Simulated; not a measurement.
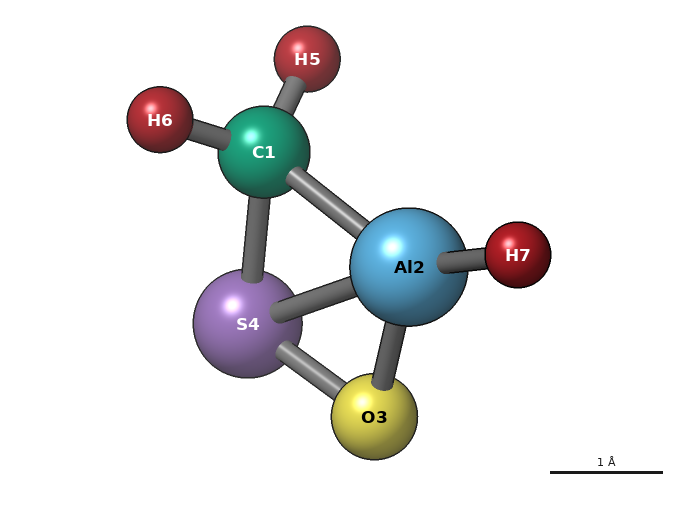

The view is orthographic, and the bar gives the scale. The computed structure is the end point of a PBE0-D4/def2-TZVP optimisation. No frequency run is at hand to confirm it as a minimum.

Write Cartesian coordinates in Å in the frame of the picture: x to the right, y up, z towards the viewer, origin at the mean of the atomic positions.

```xyz
7
CH3AlOS
C   -0.55   0.67  -0.33
Al   0.74  -0.35   0.72
O    0.44  -1.69  -0.32
S   -0.70  -0.86  -1.27
H   -0.17   1.51  -0.92
H   -1.48   0.96   0.16
H    1.72  -0.24   1.96
```

The PBE0-D4/def2-TZVP relaxation behind this (7 atoms in its input) took 23 s on 2 threads of Arm Neoverse V2. The host was shared, and the program was a development build.
